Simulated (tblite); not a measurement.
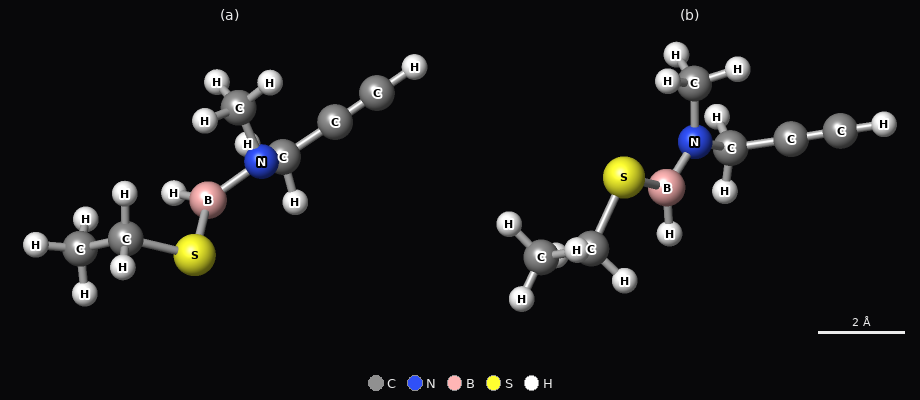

The structure of C$_{6}$H$_{12}$BNS before (left) and after (right) a relaxation, at one scale.

A ball-and-stick model, seen from a free direction.

Computed with GFN2-xTB geometry optimisation, gas phase in tblite. 

Question: Summarise the run.

Answer: The largest move after the best rigid fit is that of the S atom, 2.01 Å. By element the largest moves are S 2.01 Å, H 1.59 Å, C 1.03 Å, N 0.86 Å, B 0.47 Å. Near-neighbour distances that change, for instance: B–N 1.544 → 1.385 Å, B–S 1.864 → 1.805 Å, C–H 1.131 → 1.093 Å, C–H 1.111 → 1.089 Å. Among the angles between lasting bonds that change: C–N–B 104.1° → 124.8°, C–N–B 102.5° → 122.7°, C–C–H 116.3° → 108.6°. Among other motions, groups turn about C–S by about 145°, B–S by about 55°. Over 177 geometry steps the energy falls by 48.4 kcal/mol.

Timing: the GFN2-xTB geometry optimisation behind this (21 atoms in its input) needed 2.6 s of wall time on one thread of Arm Neoverse N1, with a peak memory of 0.18 GiB. The host was shared with other jobs, which can slow a run.
